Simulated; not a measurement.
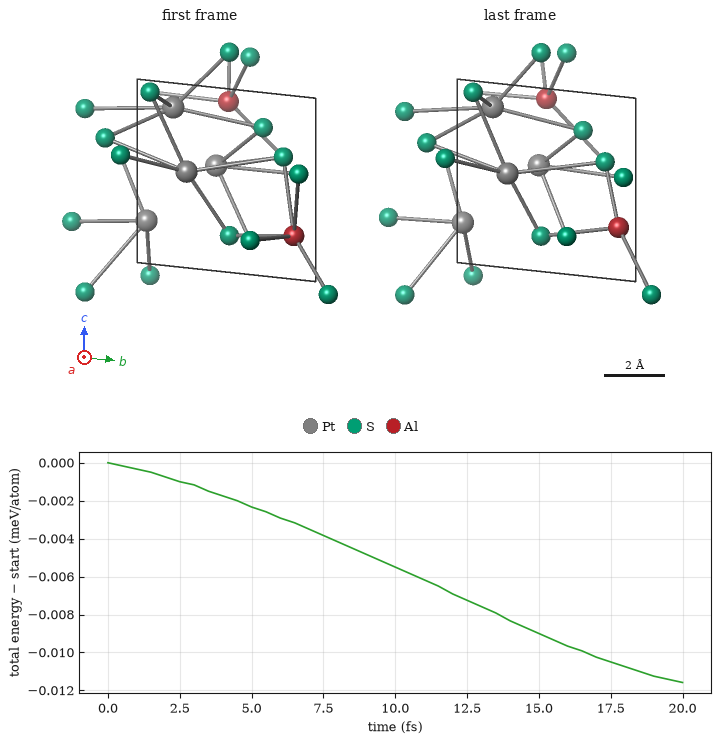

First-principles dynamics of an amorphous cell of composition AlPt2S3 (12 atoms in the cell), 20 fs long. A ball-and-stick model of the simulation cell, seen along the a axis. Bonds to atoms that aren't drawn are left out.

The calculation used DFT, PAW plane waves, PBE. Set-up: plane-wave cutoff 420 eV; k-point mesh 2 × 3 × 3; cold smearing 0.15 eV; constant energy (NVE); velocities drawn for 2000 K; time step 0.5 fs.

Question: Is this trajectory numerically sound?

Answer: The total energy stays between −0.012 and 0 meV per atom of its start. A straight-line fit has a slope that amounts to −0.013 meV per atom over 20 fs (under 0.1 % of the mean kinetic energy), and the ripple about it is under 0.1 % of the kinetic energy's fluctuation. With a drift under 2 % and a ripple under 7 %, the integration is accurate. The mean temperature in the second half is 2715 K (standard deviation 191 K). The potential energy still changes at the end, so equilibrium isn't shown. The potential energy in the second half lies on average 84.7 meV per atom below the first frame.

Limits of the set-up: the k-point mesh may be coarse for a cell with partly filled bands; the periodic images lie only 6.2 Å apart, so the values are limited by the cell's size.

Cost: 5.6 min on 2 threads of Arm Neoverse N1, with other jobs on the host, peak memory 0.67 GiB.
